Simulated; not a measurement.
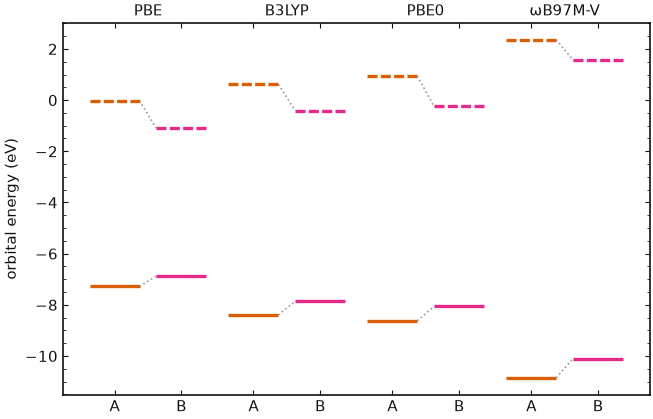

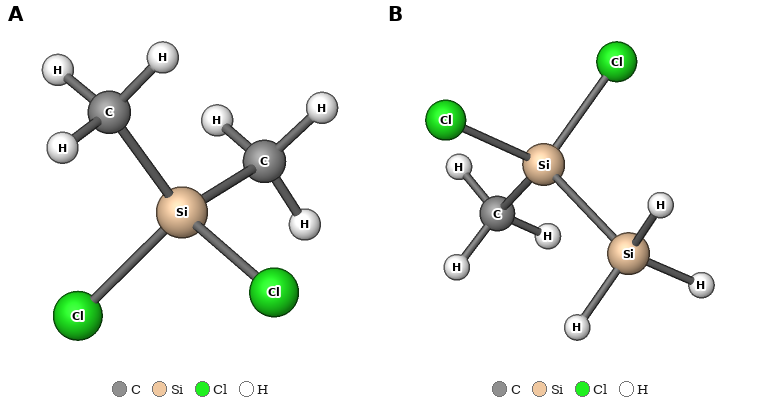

One change: A, C₂H₆Cl₂Si (SMILES C[Si](C)(Cl)Cl), becomes B, CH₆Cl₂Si₂ (SMILES C[Si]([SiH3])(Cl)Cl). CH₃ on Si is replaced by SiH₃. HOMO (solid) and LUMO (dashed) computed in def2-TZVPP at PBE0-D4/def2-TZVP geometries, both minima by their frequencies, gas phase. Empty levels above zero depend strongly on the basis.

### What does the change do to HOMO and LUMO?

PBE: the HOMO rises by 0.40 eV, the LUMO falls by 1.08 eV, and the separation goes from 7.26 to 5.78 eV. B3LYP: the HOMO rises by 0.53 eV, the LUMO falls by 1.02 eV, and the separation goes from 9.01 to 7.46 eV. PBE0: the HOMO rises by 0.56 eV, the LUMO falls by 1.19 eV, and the separation goes from 9.57 to 7.82 eV. ωB97M-V: the HOMO rises by 0.75 eV, the LUMO falls by 0.78 eV, and the separation goes from 13.21 to 11.68 eV.

### Do the functionals agree on the effect?

They agree on the direction for both levels; the HOMO shift lies between 0.40 and 0.75 eV and the LUMO shift between −1.19 and −0.78 eV, while the separations themselves differ by up to 6.0 eV between functionals.
